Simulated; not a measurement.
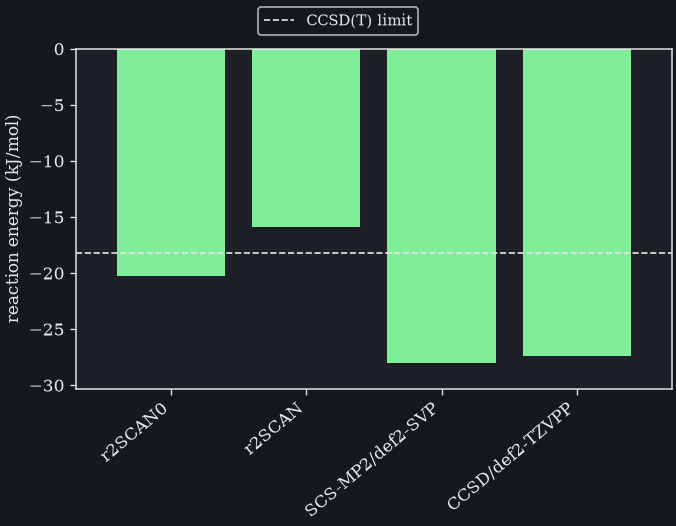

Electronic reaction energy of C₃H₁₀AlB (CCC[BH][AlH2]) + H₂ ([H][H]) → AlBH₄ ([BH2][AlH2]) + C₃H₈ (CCC) (SMILES in brackets) at several levels (functionals in def2-TZVPP unless a basis is named), isolated molecules at PBE0-D4 triple-zeta geometries, minima by their frequencies, no zero-point or thermal terms. The line is frozen-core CCSD(T) at the basis limit (MP2 extrapolated from triple and quadruple zeta, plus CCSD(T) less MP2 in a smaller set). The distance of SCS-MP2/def2-SVP and CCSD/def2-TZVPP to the limit includes basis error.

What range do the values span, the line included?

Answer. From −28.1 kJ/mol (SCS-MP2/def2-SVP) to −15.9 kJ/mol (r2SCAN).

Which level comes closest to the line (CCSD(T) limit), and which misses most?

Answer. Closest r2SCAN0 (−20.3 kJ/mol), against −18.2 kJ/mol; farthest SCS-MP2/def2-SVP (−28.1 kJ/mol).

Note: one conformer of each flexible molecule.
